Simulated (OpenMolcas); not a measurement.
**One shape, several levels: H2O (water)**

We compute a comparison of 3 runs (UPBE/pcseg-0, r2SCAN/pcseg-0, MP2/pcseg-0) of H2O (water). 

Program for the calculation: OpenMolcas 26.06.

## Step 1: The molecule

The species is H2O (3 atoms), meant as a singlet with charge 0. SMILES: `O`. The O1–H3 distance was set to 1.679 Å, away from the relaxed value. At this shape the atoms don't form one bonded unit as the SMILES string has it.

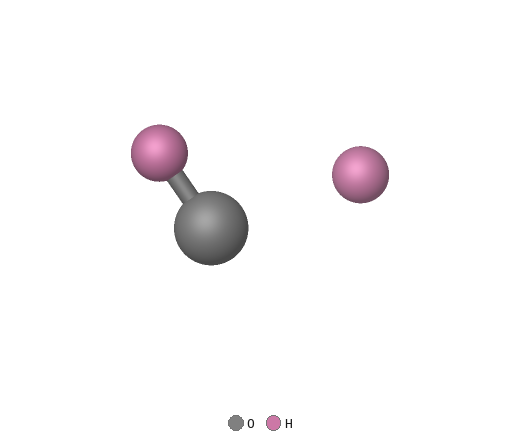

Viewed from a chosen angle; oxygen grey, hydrogen pink.

## Step 2: The energy at UPBE/pcseg-0 (run 1)

coord.xyz

```xyz
3

O     -0.406881     0.911841    -0.115024
H      0.362319     1.260041     0.340876
H     -0.163800    -0.748600    -0.174700
```

calc.inp

```
&GATEWAY
  BASLIB=$CurrDir
  COORD=coord.xyz
  BASIS=pcseg-0
  GROUP=NoSym

&SEWARD
  GRIDINPUT
  Grid=UltraFine
  End of Grid

&SCF
  UHF
  KSDFT=PBE
  THRESHOLDS=1e-10 1e-07 1e-07 1e-05
  SCRAMBLE=0.25
  PRORBITALS=1 1
```

The basis set pcseg-0 is read from a file made from the Basis Set Exchange's data (not shown).

Run with:

```console
$ export MOLCAS_MEM=1860
$ pymolcas calc.inp > calc.log
```

Output:

```text
--- Start Module: gateway ---
[...]
--- Stop Module: gateway /rc=_RC_ALL_IS_WELL_ ---
--- Start Module: seward ---
[...]
      Basis functions           13
--- Stop Module: seward /rc=_RC_ALL_IS_WELL_ ---
--- Start Module: scf ---
[...]
       Convergence after  19 Iterations
[...]
::    Total KS-DFT energy                             -75.9888336517
[...]
      Total spin, S                                    -0.0000000000
[...]
      Total electronic charge=   10.000000
      Total            charge=   -0.000000
[...]
      Dipole Moment (debye):
      Origin of the operator (angstrom)=   -0.3502    0.8384   -0.0929
                   X=  1.6816E+00               Y= -8.1940E-01               Z=  8.1477E-01           Total=  2.0404E+00
      Quadrupole Moment (debye*angstrom):
[...]
--- Stop Module: scf /rc=_RC_ALL_IS_WELL_ ---
[...]
```

Run time: 5.4 s. Hardware: 1 thread of Arm Neoverse V1, shared host; peak memory 0.37 GiB.

## Step 3: The energy at r2SCAN/pcseg-0 (run 2)

coord.xyz is that of step 2.

calc.input

```
>>> EXPORT MOLCAS_PRINT=2

&GATEWAY
 BasLib = $CurrDir
 Coord = coord.xyz
 Basis = pcseg-0
 Group = NoSym

&SEWARD
 GridInput
 Grid=UltraFine
 End of Grid

&SCF
 KSDFT = 2
 1.0 MGGA_X_R2SCAN
 1.0 MGGA_C_R2SCAN
 Thresholds = 1e-10 1e-07 1e-07 1e-05
 PrOrbitals = 1 1
```

The basis set pcseg-0 is read from a file made from the Basis Set Exchange's data (not shown).

Run with:

```console
$ export MOLCAS_MEM=1860
$ pymolcas calc.input > calc.log
```

Output:

```text
--- Start Module: gateway ---
[...]
--- Stop Module: gateway /rc=_RC_ALL_IS_WELL_ ---
--- Start Module: seward ---
[...]
      Basis functions           13
--- Stop Module: seward /rc=_RC_ALL_IS_WELL_ ---
--- Start Module: scf ---
[...]
       Convergence after  13 Iterations
[...]
::    Total KS-DFT energy                             -76.0175599324
[...]
      Total spin, S                                     0.0000000000
[...]
      Total electronic charge=   10.000000
      Total            charge=   -0.000000
[...]
      Dipole Moment (debye):
      Origin of the operator (angstrom)=   -0.3502    0.8384   -0.0929
                   X=  1.7719E+00               Y= -9.0284E-01               Z=  8.5401E-01           Total=  2.1643E+00
      Quadrupole Moment (debye*angstrom):
[...]
--- Stop Module: scf /rc=_RC_ALL_IS_WELL_ ---
[...]
```

Wall time 4.2 s (1 thread of Arm Neoverse V1, shared host); peak memory 0.37 GiB.

## Step 4: A single-point energy at MP2/pcseg-0 (run 3)

coord.xyz is that of step 3.

calc.input

```
&GATEWAY
  BASLIB
  $CurrDir
  COORD
  coord.xyz
  BASIS
  pcseg-0
  GROUP
  NoSym

&SEWARD

&SCF
  THRESHOLDS
  1e-10 1e-07 1e-07 1e-05
  PRORBITALS
  1 1

&MBPT2
  FROZEN
  1
```

The basis set pcseg-0 is read from a file made from the Basis Set Exchange's data (not shown).

Run with:

```console
$ export MOLCAS_MEM=1860
$ pymolcas calc.input > calc.log
```

Output:

```text
--- Start Module: gateway ---
[...]
--- Stop Module: gateway /rc=_RC_ALL_IS_WELL_ ---
[...]
      Basis functions           13
[...]
--- Start Module: scf ---
[...]
       Convergence after  12 Iterations
[...]
::    Total SCF energy                                -75.6290854380
[...]
      Total spin, S                                     0.0000000000
[...]
      Total electronic charge=   10.000000
      Total            charge=   -0.000000
[...]
      Dipole Moment (debye):
      Origin of the operator (angstrom)=   -0.3502    0.8384   -0.0929
                   X=  1.9212E+00               Y= -1.0327E+00               Z=  9.1976E-01           Total=  2.3671E+00
      Quadrupole Moment (debye*angstrom):
[...]
--- Stop Module: scf /rc=_RC_ALL_IS_WELL_ ---
--- Start Module: mbpt2 ---
[...]
WARNING!
Default frozen orbitals as non valence orbitals is overwritten by user input.
Default values:   1
[...]
       Reference weight ( Cref**2 )         =        0.93762
::    Total MBPT2 energy                              -75.7867667229
[...]
      Total MBPT2 calculations                           0.04      0.03
--- Stop Module: mbpt2 /rc=_RC_ALL_IS_WELL_ ---
[...]
```

Run time: 1.7 s. Hardware: 1 thread of Arm Neoverse V1, shared host; peak memory 0.37 GiB.

## Step 5: All runs side by side

```
run           level  scramble  integration grid  frozen core orbitals  energy (Eh)  dipole moment (D) of the reference  HOMO energy (eV)  LUMO energy (eV)  wall time
  1    UPBE/pcseg-0      0.25         UltraFine                     –   -75.988834                                2.04             -5.73             -3.82      5.4 s
  2  r2SCAN/pcseg-0         –         UltraFine                     –   -76.017560                                2.16             -6.32             -3.72      4.2 s
  3     MP2/pcseg-0         –                 –                     1   -75.786767                                2.37            -12.45              1.11      1.7 s
```

## Step 6: What came out

```
                                         quantity         value
                              run 3: total energy  -75.78677 Eh
        run 3: dipole moment (mean-field density)        2.37 D
       run 3: HOMO energy (Hartree–Fock orbitals)     -12.45 eV
       run 3: LUMO energy (Hartree–Fock orbitals)       1.11 eV
     run 3: HOMO–LUMO gap (Hartree–Fock orbitals)      13.56 eV
run 3: correlation energy (1 core orbital frozen)    -157.7 mEh
```

In words: Totals of different functionals can't be ranked against each other. All runs together took 11 s, the longest 5.4 s.
